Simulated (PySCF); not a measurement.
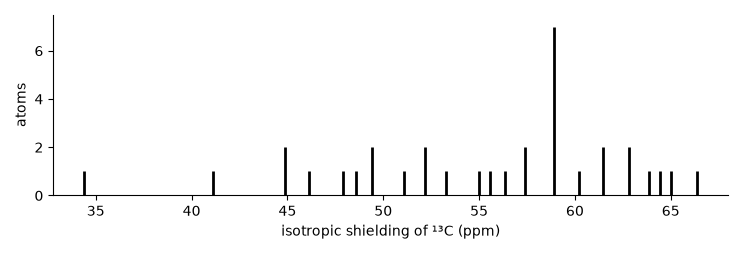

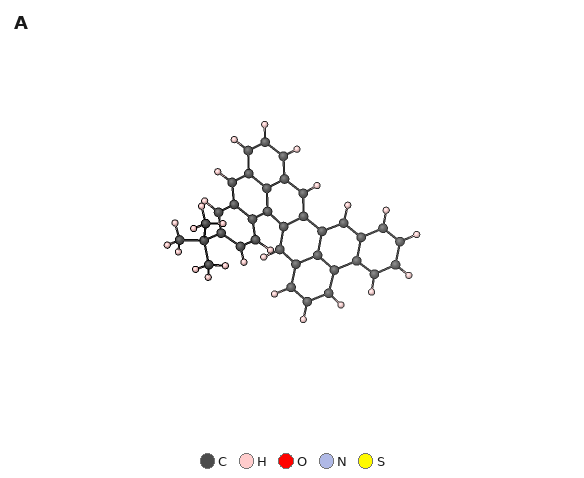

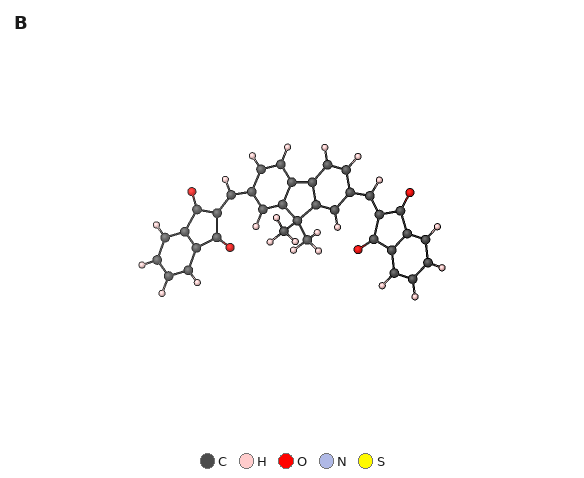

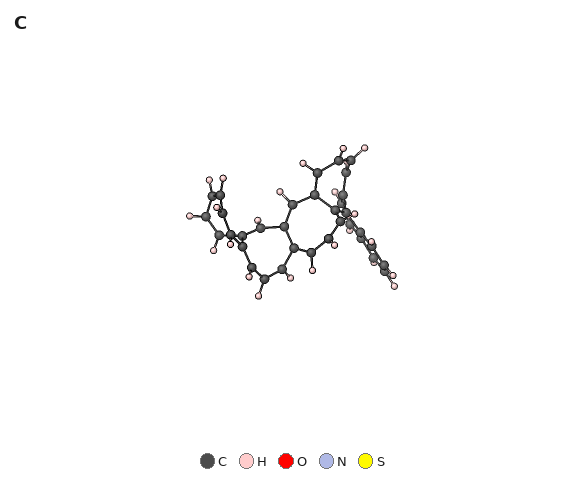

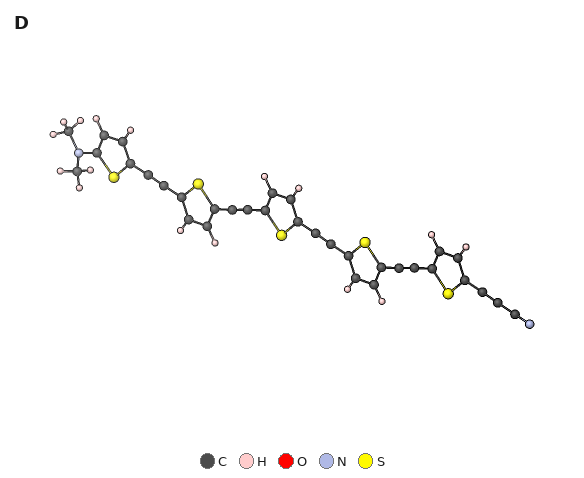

The sticks are computed shieldings of one of the molecules, for one fixed geometry (GFN2-xTB) with near-equal lines merged to their mean. Low shielding means a high chemical shift. Method: GIAO KT3/pcSseg-1 NMR shielding, non-relativistic, gas phase (PySCF 2.14.0).

Question: Which molecule gives this pattern?

Answer: C, `c1cccc2cc3cc4ccccc5ccc6ccccc6c5c4cccc3cccc2cc1`. Its 34 C atoms give lines at 34.4, 41.1, 44.9 (2 atoms), 46.1, 47.9, 48.6, 49.4 (2 atoms), 51.1, 52.2 (2 atoms), 53.3, 55.0, 55.6, 56.3, 57.4 (2 atoms), 58.9 (7 atoms), 60.2, 61.4 (2 atoms), 62.8 (2 atoms), 63.9, 64.4, 65.0, 66.4 ppm.

Time and hardware: 4 timed runs behind this (KT3/pcSseg-1 NMR shielding; inputs of 56 to 62 atoms) took 47 s to 4 min of wall time each, on 2 to 4 threads of various Arm Neoverse and Intel Xeon processors. The hosts were shared, so the times are rough.
